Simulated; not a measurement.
# FePdC4N4: from a guess to a relaxed structure, part 3 of 4

Where does this trial cell of FePdC4N4 go when cell and atoms are let free?

DFT PBE, scalar-relativistic, plane waves, PAW. The steps go on from the part before.

## Step 4: Relaxation on the finer mesh

The end of the coarse run is made exact in the group found at a tolerance of 0.06 Å and reduced to its primitive cell.

input.yaml reads:

```yaml
crystal:
  lattice:
    - [5.899256887, 0.0, 0.0]
    - [0.0, 5.899256887, 0.0]
    - [0.0, 0.0, 5.899256887]
  atoms:
    - { symbol: Fe, position: [0.5, 0.5, 0.5], spin: 3.59 }
    - { symbol: Pd, position: [0.0, 0.0, 0.0] }
    - { symbol: C, position: [0.1974043974, 0.1974043974, 0.1974043974] }
    - { symbol: C, position: [0.1974043974, 0.8025956026, 0.8025956026] }
    - { symbol: C, position: [0.8025956026, 0.1974043974, 0.8025956026] }
    - { symbol: C, position: [0.8025956026, 0.8025956026, 0.1974043974] }
    - { symbol: "N", position: [0.3130467111, 0.3130467111, 0.3130467111] }
    - { symbol: "N", position: [0.3130467111, 0.6869532889, 0.6869532889] }
    - { symbol: "N", position: [0.6869532889, 0.3130467111, 0.6869532889] }
    - { symbol: "N", position: [0.6869532889, 0.6869532889, 0.3130467111] }
basis:
  ecutwfc: 420
kpoints:
  mp_grid: { grid: [6, 6, 6] }
hamiltonian:
  xc: pbe
scf:
  occupations: { method: gaussian, width: 0.1 }
output:
  forces: true
  stress: true
  eigenvalues: true
  populations: true
  write_density: true
  write_potential: true
  elf: true
  volumetric_format: npy
magnetization:
  spin_polarized: true
relax:
  adjacent_minimum: "off"
  f_tol: 0.01
  max_steps: 80
  cell: { stress_tol: 0.05 }
```

Run with:

```
dft run input.yaml --threads 1 --pin off --max-ram 2560MiB --backend cpu --events-out ev --progress --plain --runs-dir out
```

Standard output:

```text
Warning: RAYON_NUM_THREADS=1 ignored (pool sized by the plan → 1); use --threads N
Engine: dft, x86_64-unknown-linux-gnu
Pseudopotentials: kind: paw
Pseudopotential: Fe, paw, valence charge 16, recommended cutoff 420 eV (normal), Fe.paw
Pseudopotential: Pd, paw, valence charge 18, recommended cutoff 420 eV (normal), Pd.paw
Pseudopotential: C, paw, valence charge 4, recommended cutoff 420 eV (normal), C.paw
Pseudopotential: N, paw, valence charge 5, recommended cutoff 420 eV (normal), N.paw
Functional definition: PBE
  parameter kappa = 0.804
  parameter beta = 0.06672455060314922
  exchange = pbe_x(kappa = kappa, mu = beta*pi^2/3)
  correlation = pbe_c(beta = beta)
Crystal: 10 atoms, lattice volume = 205.301 Å³
Basis set: ecut = 420 eV, 3959 PW (Γ), exchange–correlation on 80×80×80 points (8 copies of the dense FFT grid, shifted against one another)
Bands: 47, of which v1, the nominal top of the filled ones, is band 35 counted from 1 (34 counted from 0)
Symmetry: 24 space group operations
Space group: P-43m (ITA 215), of the structure as read, at distance tolerance 5.9e-5 Å
Magnetic group: BNS 215.70 (UNI 1572), of the structure as read, at distance tolerance 5.9e-5 Å
k-points: 20 of 216 (time reversal used)
Non-local potential: Fe, projectors of the file, l = 0: 3, l = 1: 2, l = 2: 3, l = 3: 1
Non-local potential: Pd, projectors of the file, l = 0: 2, l = 1: 2, l = 2: 2, l = 3: 1
Non-local potential: C, projectors of the file, l = 0: 2, l = 1: 2, l = 2: 1
Non-local potential: N, projectors of the file, l = 0: 2, l = 1: 2, l = 2: 1
PAW form: soft (Blöchl's): semilocal exchange-correlation on the pseudo side does not see the compensation charge
PAW one-centre angular grid: Fe, 590 points (default); XC on 64 Gauss nodes
PAW one-centre angular grid: Pd, 590 points (default); XC on 64 Gauss nodes
PAW one-centre angular grid: C, 110 points (default); XC on 64 Gauss nodes
PAW one-centre angular grid: N, 110 points (default); XC on 64 Gauss nodes
Initial density: superposition of atomic densities (chi_scale 0.1, normalization cell, long waves kept (reshape's long-wave potential 0.03 eV rms))
Starting moments: Σ|m| = 3.59 μB on 1 of 10 sites
Initial wavefunctions: pseudopotential atomic-orbital guess
Functional: x = pbe(κ = 0.804, μ = 0.2195149727645171), c = pbe(β = 0.06672455060314922)
SCF iter   1: F=—  HF=-13993.303579 eV  |F-HF|=—  |Δ(HF+E_count)|=         —  Δρ=7.96e-2 (↑7.33e-2 ↓7.96e-2)  dr2=7.12e1  dr2_m=1.78e-1  M=2.970 μB ∫|m|=3.327 μB  β_m=0.30  ethr=3.10e-3  ⟨swp⟩=6.0  Hψ=7317  notcnv=0  defer=24
Mixer restart at iter 1: flushing history
preconditioner: auto → none  [metal: Δε(μ)=0.006 eV  Ē_g=10.573 eV  σ=0.100 eV  W_gap=0.03  n_scr=32 (ndim 8)  ℏωp=19.0 eV  f_vac=0.255  D(μ)=16.72/eV (n_scr^D=178)  sad-step TF]
SCF iter   2: F=—  HF=-13988.996430 eV  |F-HF|=—  |Δ(HF+E_count)|=    4.31e0  Δρ=3.50e-2 (↑2.97e-2 ↓3.50e-2)  dr2=5.11e0  dr2_m=3.06e-1  M=3.987 μB ∫|m|=4.272 μB  β_m=0.30  ethr=3.10e-3  ⟨swp⟩=4.0  Hψ=4367  notcnv=0  defer=130
SCF iter   3: F=—  HF=-13987.602896 eV  |F-HF|=—  |Δ(HF+E_count)|=    1.39e0  Δρ=1.91e-2 (↑1.91e-2 ↓1.77e-2)  dr2=1.77e0  dr2_m=8.60e-2  M=3.884 μB ∫|m|=4.079 μB  β_m=0.40  ethr=3.10e-3  ⟨swp⟩=3.0  Hψ=3732  notcnv=0  defer=139
SCF iter   4: F=—  HF=-13987.260946 eV  |F-HF|=—  |Δ(HF+E_count)|=   3.42e-1  Δρ=1.10e-2 (↑4.67e-3 ↓1.10e-2)  dr2=2.32e-1  dr2_m=3.96e-2  M=3.992 μB ∫|m|=4.286 μB  β_m=0.41  ethr=2.53e-3  ⟨swp⟩=2.1  Hψ=3440  notcnv=0  defer=142
SCF iter   5: F=—  HF=-13987.284721 eV  |F-HF|=—  |Δ(HF+E_count)|=         —  Δρ=7.76e-3 (↑5.19e-3 ↓7.76e-3)  dr2=2.11e-1  dr2_m=4.82e-2  M=3.999 μB ∫|m|=4.381 μB  β_m=0.41  ethr=3.32e-4  ⟨swp⟩=2.2  Hψ=3704  notcnv=0  defer=140
Mixer restart at iter 5: flushing history
SCF iter   6: F=—  HF=-13987.394268 eV  |F-HF|=—  |Δ(HF+E_count)|=   1.10e-1  Δρ=1.04e-2 (↑8.61e-3 ↓1.04e-2)  dr2=1.55e0  dr2_m=3.98e-3  M=3.888 μB ∫|m|=4.146 μB  β_m=0.21  ethr=3.02e-4  ⟨swp⟩=3.0  Hψ=3738  notcnv=0  defer=140  recentre
SCF iter   7: F=—  HF=-13987.273939 eV  |F-HF|=—  |Δ(HF+E_count)|=   1.20e-1  Δρ=6.90e-3 (↑2.99e-3 ↓6.90e-3)  dr2=1.14e-1  dr2_m=3.47e-2  M=3.999 μB ∫|m|=4.400 μB  β_m=0.18  ethr=3.02e-4  ⟨swp⟩=3.0  Hψ=3248  notcnv=0  defer=138
SCF iter   8: F=—  HF=-13987.275436 eV  |F-HF|=—  |Δ(HF+E_count)|=   1.50e-3  Δρ=3.09e-3 (↑2.68e-3 ↓3.09e-3)  dr2=8.88e-3  dr2_m=1.29e-2  M=3.996 μB ∫|m|=4.372 μB  β_m=0.10  ethr=1.63e-4  ⟨swp⟩=1.5  Hψ=2138  notcnv=0  defer=138
SCF iter   9: F=—  HF=-13987.277493 eV  |F-HF|=—  |Δ(HF+E_count)|=   2.06e-3  Δρ=1.60e-3 (↑1.60e-3 ↓1.46e-3)  dr2=9.39e-4  dr2_m=3.99e-3  M=3.996 μB ∫|m|=4.380 μB  β_m=0.22  ethr=1.27e-5  ⟨swp⟩=2.2  Hψ=2798  notcnv=0  defer=138
SCF iter  10: F=—  HF=-13987.278583 eV  |F-HF|=—  |Δ(HF+E_count)|=   1.09e-3  Δρ=4.07e-4 (↑3.63e-4 ↓4.07e-4)  dr2=6.52e-4  dr2_m=2.21e-5  M=3.997 μB ∫|m|=4.408 μB  β_m=0.33  ethr=1.34e-6  ⟨swp⟩=2.0  Hψ=3299  notcnv=0  defer=138
SCF iter  11: F=—  HF=-13987.278609 eV  |F-HF|=—  |Δ(HF+E_count)|=   2.61e-5  Δρ=4.58e-4 (↑1.37e-4 ↓4.58e-4)  dr2=4.39e-4  dr2_m=1.45e-4  M=3.997 μB ∫|m|=4.413 μB  β_m=0.45  ethr=9.31e-7  ⟨swp⟩=2.1  Hψ=2739  notcnv=0  defer=138
SCF iter  12: F=—  HF=-13987.278621 eV  |F-HF|=—  |Δ(HF+E_count)|=   1.18e-5  Δρ=2.18e-4 (↑9.61e-5 ↓2.18e-4)  dr2=1.11e-4  dr2_m=3.96e-5  M=3.997 μB ∫|m|=4.413 μB  β_m=0.52  ethr=6.28e-7  ⟨swp⟩=1.0  Hψ=1880  notcnv=0  defer=138
SCF iter  13: F=—  HF=-13987.278623 eV  |F-HF|=—  |Δ(HF+E_count)|=   2.33e-6  Δρ=3.67e-5 (↑3.04e-5 ↓3.67e-5)  dr2=2.30e-6  dr2_m=1.66e-6  M=3.997 μB ∫|m|=4.413 μB  β_m=0.68  ethr=1.58e-7  ⟨swp⟩=1.5  Hψ=2230  notcnv=0  defer=138
SCF iter  14: F=—  HF=-13987.278655 eV  |F-HF|=—  |Δ(HF+E_count)|=   3.14e-5  Δρ=1.03e-5 (↑7.80e-6 ↓1.03e-5)  dr2=3.69e-7  dr2_m=1.17e-7  M=3.997 μB ∫|m|=4.413 μB  β_m=0.71  ethr=3.28e-9  ⟨swp⟩=2.1  Hψ=2818  notcnv=0  defer=138
SCF iter  15: F=—  HF=-13987.278655 eV  |F-HF|=—  |Δ(HF+E_count)|=   1.73e-8  Δρ=2.63e-6 (↑2.40e-6 ↓2.63e-6)  dr2=2.54e-8  dr2_m=7.49e-9  M=3.997 μB ∫|m|=4.413 μB  β_m=0.85  ethr=5.27e-10  ⟨swp⟩=2.1  Hψ=2513  notcnv=0  defer=138
SCF iter  16: F=-13987.278655 eV  HF=-13987.278655 eV  |F-HF|=2.26e-10  |Δ(HF+E_count)|=   6.73e-9  Δρ=8.00e-7 (↑7.61e-7 ↓8.00e-7)  dr2=6.11e-10  dr2_m=9.72e-10  M=3.997 μB ∫|m|=4.413 μB  ethr=3.63e-11  ⟨swp⟩=13.1  Hψ=12564  notcnv=0
SCF 1 converged in 16 iterations: F = -13987.278655 eV  dr2 = 6.11e-10
relax step   1: F+E_penalty+E_count = -13987.27865474 eV  Δ(F+E_penalty+E_count) = +0.000e0 eV  max|allowed force component| = 2.948e-2 eV/Å  Δτ_max = 0.0000 Å  P = +0.008 GPa  Ω = 205.301 Å³  (16 SCF iters, dr2 threshold 1.00e-7 eV, accepted)
[... 17 lines left out ...]
relax step   2: F+E_penalty+E_count = -13987.27859325 eV  Δ(F+E_penalty+E_count) = +6.149e-5 eV  max|allowed force component| = 9.076e-3 eV/Å  Δτ_max = 0.0010 Å  P = +0.014 GPa  Ω = 205.396 Å³  energy of the carried Pulay correction = -1.742e-4 eV  (10 SCF iters, dr2 threshold 5.43e-8 eV, accepted)
[... 14 lines left out ...]
relax step   3: F+E_penalty+E_count = -13987.27870047 eV  Δ(F+E_penalty+E_count) = -1.072e-4 eV  max|allowed force component| = 9.083e-3 eV/Å  Δτ_max = 0.0000 Å  P = +0.015 GPa  Ω = 205.396 Å³  stress off target by 1.48e-2 GPa  SCF on the basis re-selected at this cell (its energy is not comparable with the rows above)  (9 SCF iters)
basis re-selected at this cell: Δ(F+E_penalty+E_count) = -1.072e-4 eV, ΔP = +0.001 GPa vs the last step (what re-selecting the basis moved, of the pressure what is left beyond the Pulay correction that the steps carried, after the strain that the cell walked since its last selection, with what the two solves' SCF thresholds leave and, on support functions, any second-order correction that the steps lacked; it is no measure of the basis error at this ecutwfc). This SCF's stress stands 1.48e-2 GPa from its target on what of the cell is left free (relax.cell.stress_tol is 5.00e-2 GPa) and its largest allowed force component is 9.08e-3 eV/Å (relax.f_tol is 1.00e-2 eV/Å): within both
SCF converged after 9 iterations
Magnetization: 3.9970 μB (36.9985 up, 33.0015 down)
Absolute magnetization: 4.4183 μB (∫|ρ↑−ρ↓|, with the PAW one-centre terms)
Spin contamination: 0.5739 ħ² per cell (⟨S²⟩ above its minimum at these occupations)
Per-site moments (μB) at R_I (Å): [(3.264446221834396, 0.787874128391265), (-0.06639750941926555, 0.832559255447257), (0.02036997792528154, 0.4873141410466738), (0.020369977925281564, 0.4873141410466744), (0.020369977925281602, 0.4873141410466744), (0.020369977925281568, 0.4873141410466744), (0.01812663008075257, 0.4873141410466738), (0.018126630080752472, 0.4873141410466744), (0.01812663008075252, 0.4873141410466744), (0.01812663008075255, 0.4873141410466744)]
Free energy (F): -13987.278700 eV
Harris-Foulkes:  -13987.278700 eV  (|F-HF|=1.09e-11)
Internal energy: -13987.240163 eV  (E = F + TS)
E sigma→0 (E₀):  -13987.259432 eV
Entropy (-TS):   -0.038538 eV (-3.854 meV/atom)
Fermi energy:    1.113982 eV
--- Per-component energies (eV) ---
  E_band       = -1222.542402
  E_kinetic    = 1696.849468
  E_local      = -10291.980898  (includes V_loc(G=0)·N_el)
  E_nonlocal   = 739.412720
  E_hartree    = 4119.072278
  E_xc         = -699.997108
  E_vxc        = -880.263199  (∫ρ·V_xc dr)
  E_paw        = -6019.477792  (= ΣΔE_a)
  E_vpaw       = -724.706384  (= ΣTr[D̂ρ^β])
  E_aug_tail   = 0.001457  (compensation charges beyond the density's cutoff)
  E_ewald      = -3531.120288
  E_smearing   = -0.038538  (= −TS)
  E_closure    = 0.000000  (closes the sum)
  Σ components = -13987.278700   (vs F -13987.278700, Δ=0.00e0)
--- Forces (eV/Å), atoms counted from 1 ---
  atom   1  Fe    -0.00000000    -0.00000000     0.00000000
  atom   2  Pd     0.00000000    -0.00000000     0.00000000
  atom   3  C      0.00908339     0.00908339     0.00908339
  atom   4  C      0.00908339    -0.00908339    -0.00908339
  atom   5  C     -0.00908339     0.00908339    -0.00908339
  atom   6  C     -0.00908339    -0.00908339     0.00908339
  atom   7  N     -0.00156921    -0.00156921    -0.00156921
  atom   8  N     -0.00156921     0.00156921     0.00156921
  atom   9  N      0.00156921    -0.00156921     0.00156921
  atom  10  N      0.00156921     0.00156921    -0.00156921
  max |Σ_I F_I| component: 7.72e-17 eV/Å
--- Stress (GPa, compression-positive) ---
        0.014814       0.000000      -0.000000
        0.000000       0.014814       0.000000
       -0.000000      -0.000000       0.014814
  P = ⅓ Tr σ = 0.0148 GPa (0.148 kbar)
--- Band table (eV; the first three rows and the last of 40) ---
  k-point 0 ↑: bands = ["-89.1865", "-83.6338", "-55.1870", "-55.1870", "-55.1870", "-49.3221", "-49.3221", "-49.3221", "-16.4245", "-16.2826", "-16.2826", "-16.2826", "-7.2097", "-6.5198", "-6.5198", "-6.5198", "-4.5260", "-4.2890", "-4.2890", "-4.2890", "-3.8108", "-3.8108", "-2.8418", "-2.8418", "-2.8418", "-2.2561", "-2.2561", "-2.2004", "-2.2004", "-2.2004", "-0.6679", "-0.6679", "-0.6014", "-0.6014", "-0.6014", "0.7933", "0.7933", "0.7933", "5.6563", "5.6563", "5.6563", "6.1726", "6.1726", "6.4851", "6.4851", "6.4851", "6.7451"]
[... 3 lines left out ...]
--- Relaxed structure (2 steps of the walk, 2 accepted, 1 SCFs on fresh bases) ---
  F+E_penalty+E_count = -13987.27870047 eV   max|allowed force component| = 9.083e-3 eV/Å   (the final SCF, on the basis selected at the relaxed cell)
  cell:  # Å, volume = 205.3960 Å³
    - [5.900162913339324, 3.209883240645393e-35, -8.024708101613482e-36]
    - [3.209883240645393e-35, 5.900162913339324, -6.419766481290786e-35]
    - [-8.024708101613482e-36, -6.419766481290786e-35, 5.900162913339324]
  atoms:
    - { symbol: Fe, position: [0.5, 0.5, 0.5] }
    - { symbol: Pd, position: [9.189311410347042e-22, 9.189311410346662e-22, -9.189311410346634e-22] }
    - { symbol: C, position: [0.19749975877509443, 0.19749975877509443, 0.19749975877509443] }
    - { symbol: C, position: [0.19749975877509443, 0.8025002412249056, 0.8025002412249056] }
    - { symbol: C, position: [0.8025002412249056, 0.19749975877509443, 0.8025002412249056] }
    - { symbol: C, position: [0.8025002412249056, 0.8025002412249056, 0.19749975877509443] }
    - { symbol: N, position: [0.3131004498666939, 0.3131004498666939, 0.3131004498666939] }
    - { symbol: N, position: [0.3131004498666939, 0.686899550133306, 0.686899550133306] }
    - { symbol: N, position: [0.686899550133306, 0.3131004498666939, 0.686899550133306] }
    - { symbol: N, position: [0.686899550133306, 0.686899550133306, 0.3131004498666939] }
--- Löwdin populations: 10 sites ---
  site symbol       q [e]    m [muB]
     0     Fe     14.6955     3.5576
     1     Pd     16.6496    -0.1024
     2      C      4.1738     0.0380
     3      C      4.1738     0.0380
     4      C      4.1738     0.0380
     5      C      4.1738     0.0380
     6      N      5.3147     0.0825
     7      N      5.3147     0.0825
     8      N      5.3147     0.0825
     9      N      5.3147     0.0825
  spilling = 0.010011 (of n_electrons = 70.000000)
```

It took 3.5 min on 1 thread of Intel Xeon Platinum 8259CL at 2.50GHz (Skylake/Cascade Lake), shared host; peak memory 0.68 GiB.

Relaxation path:

```
step  energy from step 1 (eV/cell)  largest force component (eV/Å)  pressure (GPa)  volume (Å³)
   1                        0.0000                          0.0295            0.01       205.30
   2                        0.0001                          0.0091            0.01       205.40
   3                        0.0000                          0.0091            0.01       205.40
```

Step 1 is the start. Step 3 repeats the geometry before it on a plane-wave basis chosen anew for that cell, so its energy need not be comparable with the rows above.

|  | before | after | change |
| --- | --- | --- | --- |
| a (Å) | 5.899 | 5.900 | 0.0 % |
| b (Å) | 5.899 | 5.900 | 0.0 % |
| c (Å) | 5.899 | 5.900 | 0.0 % |
| volume (Å³/atom) | 20.53 | 20.54 | 0.0 % |
| shortest distance (Å) | 1.182 | 1.181 | 0.0 % |
| space group (0.01 Å) | P-43m | P-43m | same |

The run keeps the 24 symmetry operations of the start, so it could not have lowered the symmetry.

Site by site:

```csv
atom,moment in the atom's sphere (μB),Löwdin electrons
Fe1,3.26,14.70
Pd2,-0.07,16.65
C3,0.02,4.17
C4,0.02,4.17
C5,0.02,4.17
C6,0.02,4.17
N7,0.02,5.31
N8,0.02,5.31
N9,0.02,5.31
N10,0.02,5.31
```

The Löwdin counts miss 0.70 of the 70 electrons, which the atomic orbitals do not span, so they are no charges.

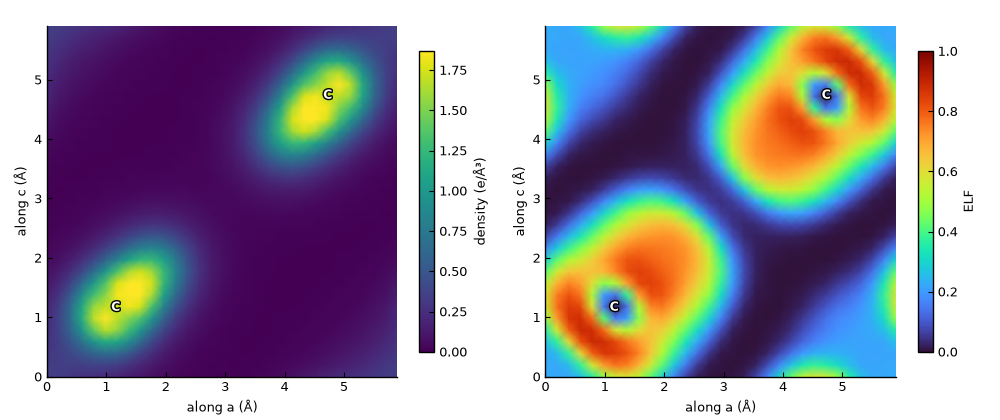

Density (left) and ELF (right) in a lattice plane of the grid's cell (edges 5.90 and 5.90 Å, at 0.197 of the third edge), which holds C. Only atoms in the plane are labelled; the density scale stops at 1.87 e/Å³. Both are smooth fields of the valence electrons: close to the nuclei they are not physical.

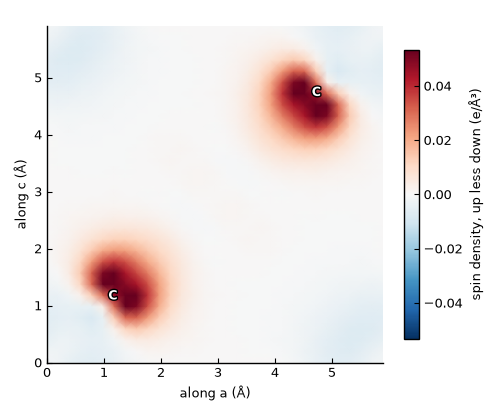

Spin density in a lattice plane of the grid's cell (edges 5.90 and 5.90 Å, at 0.197 of the third edge), which holds C.

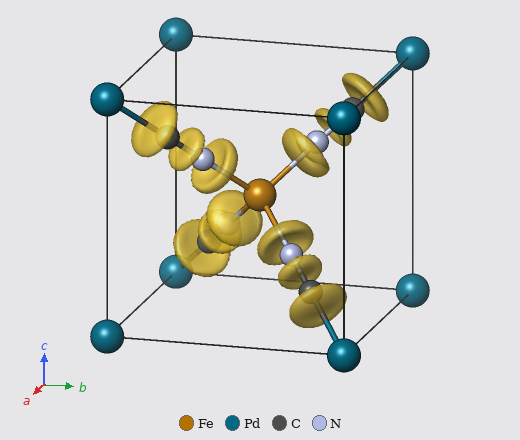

Surface of ELF = 0.82, drawn in one cell.

Outside the cores ELF peaks at 0.91 in the shell around C, 0.6 Å from C; 0.88 on the N–Fe line, 0.6 Å from N; 0.86 between the atoms, 0.7 Å from N.

(Continued in part 4 of 4.)
